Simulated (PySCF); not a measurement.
# C7H11F: NMR shielding calculation

The run: NMR shielding calculation of C7H11F. Method and program: GIAO B97-D/ANO-RCC-VDZP NMR shielding, non-relativistic, gas phase (PySCF 2.14.0).

The geometry comes from this level: GFN2-xTB. It belongs to a series of runs on one base structure; here: B97-D/ANO-RCC-VDZP; guess vsap. Figures and captions count atoms from 1; the log counts them from 0 in places.

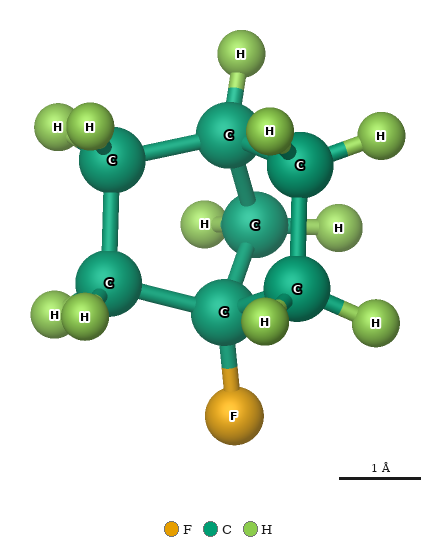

**Figure 1.** The input geometry (ball-and-stick view, seen at a tilt).

Input
```
{"job": {"kind": "nmr", "xc": "B97-D", "basis": "ANO-RCC-VDZP", "pop": true, "scf": {"guess": "vsap"}}, "charge": 0, "multiplicity": 1}
F     -0.013790     0.929943    -2.334087
C     -0.010354     0.448311    -1.044676
C     -1.332084     0.698453    -0.314199
C     -1.255582    -0.311975     0.846607
C      0.095450    -1.007097     0.621917
C      1.217477    -0.011646     0.952148
C      1.147073     0.999703    -0.208234
C      0.167181    -1.063727    -0.903218
H     -2.167362     0.490681    -0.982925
H     -1.416662     1.729880     0.024393
H     -2.070671    -1.033448     0.793697
H     -1.301526     0.174505     1.819910
H      0.188535    -1.957302     1.145345
H      1.063806     0.461706     1.920906
H      2.183016    -0.516623     0.975110
H      2.060777     1.004954    -0.802483
H      0.953834     2.017780     0.126156
H      1.123362    -1.415294    -1.284582
H     -0.642283    -1.629554    -1.359244
```

The first line tells a small driver script what to run in PySCF; the rest is the geometry in Å.

Hardware: 1 CPU thread, shared host.

Run as:
```bash
OMP_NUM_THREADS=1 python <driver script> task.json out
```

The program's output
```
final grid: 149152 points
cycle   1  E = -349.2919379551  dE =  2.103e+01  |g| = 7.552e+00  |ddm| = 4.267e+01
cycle   2  E = -300.4702090397  dE =  4.882e+01  |g| = 1.391e+01  |ddm| = 4.914e+01
cycle   3  E = -364.2701321586  dE = -6.380e+01  |g| = 5.240e+00  |ddm| = 2.575e+01
cycle   4  E = -346.6131806840  dE =  1.766e+01  |g| = 7.620e+00  |ddm| = 1.186e+01
cycle   5  E = -372.6422666185  dE = -2.603e+01  |g| = 1.196e+00  |ddm| = 1.078e+01
cycle   6  E = -372.7416689635  dE = -9.940e-02  |g| = 1.130e+00  |ddm| = 2.572e+00
cycle   7  E = -373.0231829391  dE = -2.815e-01  |g| = 2.444e-01  |ddm| = 1.263e+00
cycle   8  E = -373.0328470054  dE = -9.664e-03  |g| = 1.694e-01  |ddm| = 3.349e-01
cycle   9  E = -373.0377562505  dE = -4.909e-03  |g| = 4.491e-02  |ddm| = 1.491e-01
cycle  10  E = -373.0381919989  dE = -4.357e-04  |g| = 6.948e-03  |ddm| = 5.136e-02
cycle  11  E = -373.0382001808  dE = -8.182e-06  |g| = 3.395e-03  |ddm| = 9.751e-03
cycle  12  E = -373.0382024356  dE = -2.255e-06  |g| = 1.469e-03  |ddm| = 4.132e-03
cycle  13  E = -373.0382029318  dE = -4.962e-07  |g| = 1.639e-04  |ddm| = 1.575e-03
cycle  14  E = -373.0382029381  dE = -6.295e-09  |g| = 5.524e-05  |ddm| = 2.184e-04
cycle  15  E = -373.0382029387  dE = -6.028e-10  |g| = 2.308e-05  |ddm| = 6.524e-05
converged SCF energy = -373.0382029387

GIAO shielding tensors (ppm)
atom      isotropic    diamagn.    paramagn.     s11        s22        s33       span
  0 F      377.376     466.953     -89.577    350.180    388.538    393.410     43.230
  1 C       78.081     243.312    -165.231     38.830     54.212    141.201    102.371
  2 C      150.059     242.347     -92.288    137.541    142.058    170.578     33.037
  3 C      152.554     240.690     -88.136    140.467    145.312    171.883     31.417
  4 C      147.435     242.854     -95.420    137.262    144.111    160.931     23.670
  5 C      152.540     240.691     -88.151    140.469    145.298    171.854     31.385
  6 C      150.055     242.340     -92.286    137.527    142.054    170.583     33.057
  7 C      143.382     244.554    -101.172    134.637    145.241    150.268     15.631
  8 H       30.003      30.610      -0.606     26.342     27.949     35.719      9.376
  9 H       30.305      31.657      -1.352     27.713     28.016     35.186      7.473
 10 H       29.893      30.407      -0.514     25.466     27.608     36.604     11.138
 11 H       30.361      31.424      -1.063     26.870     27.790     36.422      9.552
 12 H       29.815      30.692      -0.876     25.797     27.180     36.468     10.672
 13 H       30.360      31.424      -1.064     26.870     27.789     36.420      9.549
 14 H       29.892      30.406      -0.514     25.465     27.607     36.603     11.138
 15 H       30.004      30.610      -0.606     26.343     27.950     35.719      9.375
 16 H       30.304      31.658      -1.354     27.711     28.017     35.184      7.473
 17 H       30.249      31.890      -1.641     26.793     28.276     35.677      8.884
 18 H       30.249      31.891      -1.642     26.793     28.278     35.676      8.883
```

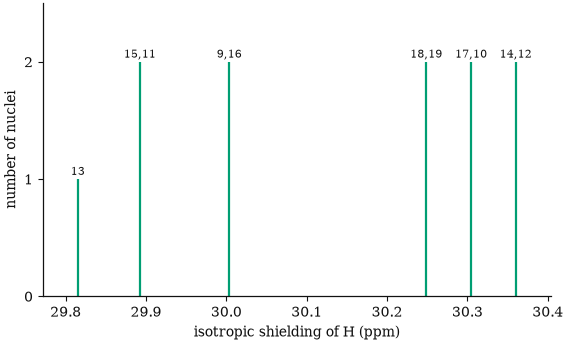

**Figure 2.** Isotropic shieldings of the hydrogen nuclei in this fixed geometry, labelled by atom number; shielding grows to the right, so chemical shift grows to the left. The least shielded is H13 (29.8 ppm), the most shielded H12 (30.4 ppm).

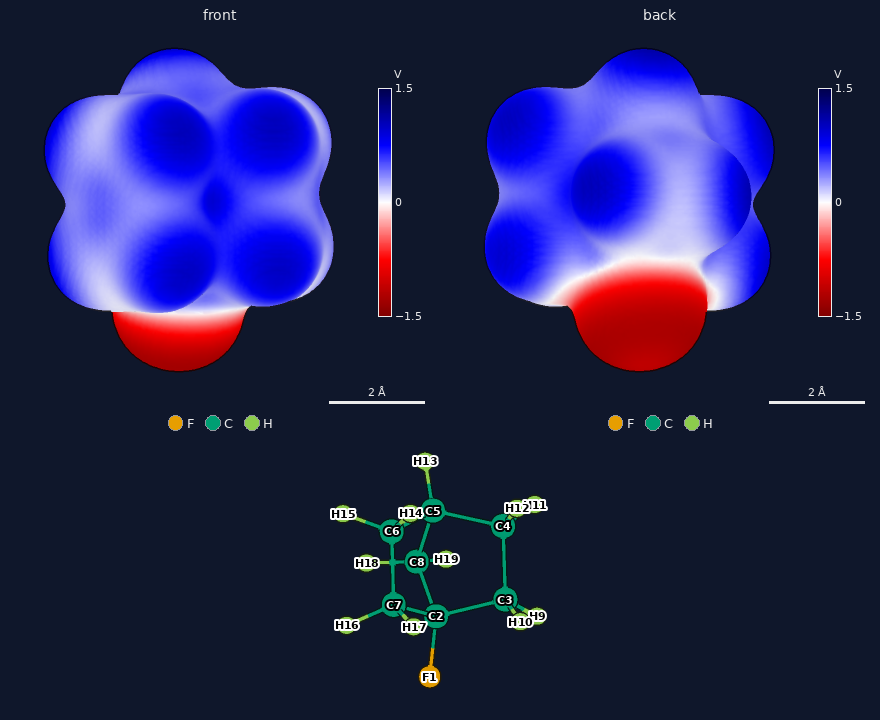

**Figure 3.** The molecular electrostatic potential painted on the density surface at 0.004 e/bohr³, seen at a tilt and from behind; red is negative and blue positive. The bare structure is drawn below in the same view. Its dipole moment is 2.07 D.

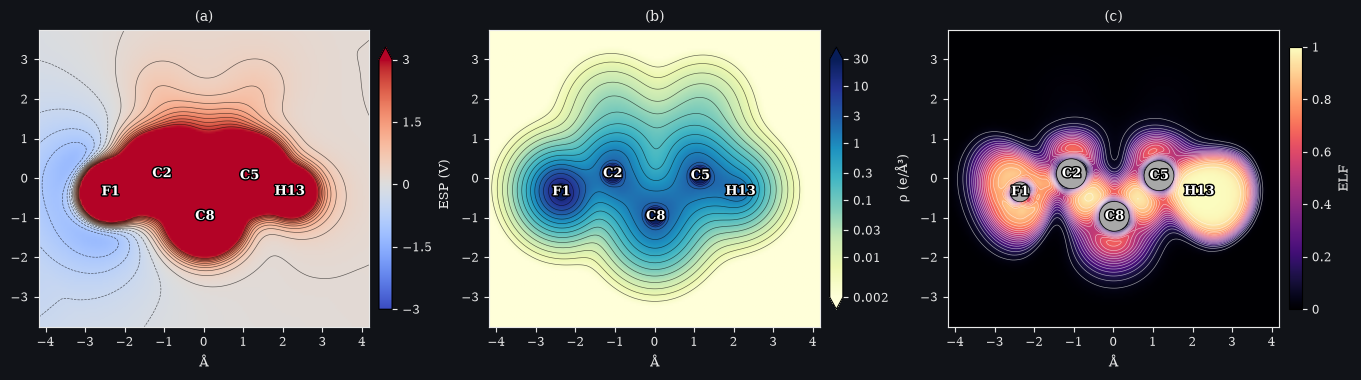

**Figure 4.** (a) electrostatic potential; (b) total electron density; (c) electron localisation function on the plane of atoms F1, C2 and C8. Grey discs, where drawn, cover atomic cores. Atoms in the plane: F, C and H. C–C (1.53 Å): ρ at the midpoint is about 1.6 e/Å³; the ELF peaks at about 0.95 between the atoms, which marks a covalent bond.

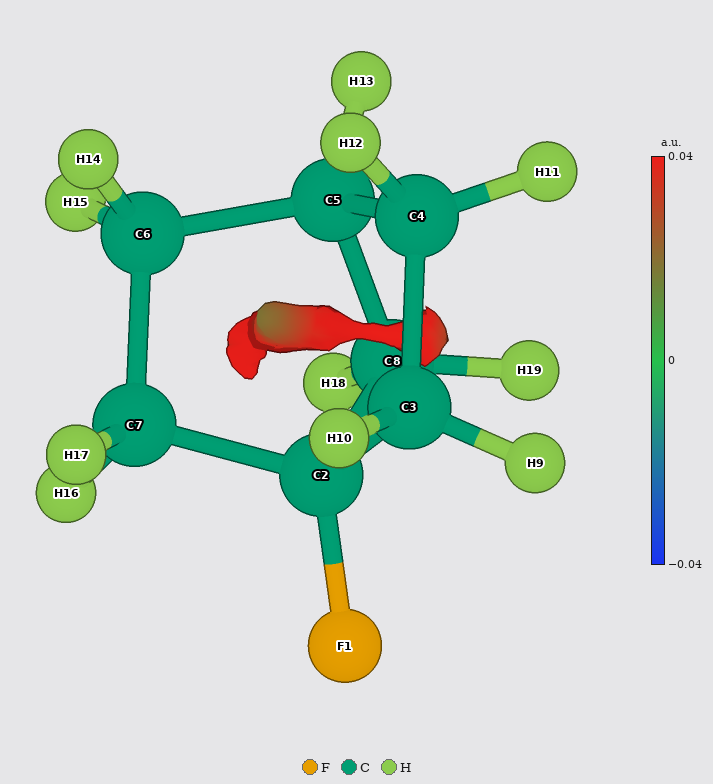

**Figure 5.** Non-covalent interaction (NCI) plot: the surface where the reduced density gradient is 0.5, for densities under 0.05 a.u., coloured by sign(λ₂)ρ; seen at a tilt.

Key numbers

```csv
quantity,value
outcome,converged
total energy,−373.038203 hartree
HOMO,−6.84 eV
LUMO,−0.21 eV
dipole moment,2.07 D
"isotropic shielding, F",377.4 ppm
"isotropic shielding, C",78.1 to 152.6 ppm
"isotropic shielding, H",29.8 to 30.4 ppm
wall time,2 min
peak memory,0.71 GiB
```

Remarks

Settings chosen away from the usual ones: B97-D/ANO-RCC-VDZP; guess vsap.

Hardware used: one thread of Intel Xeon 6975P-C. The machine was shared with other jobs.
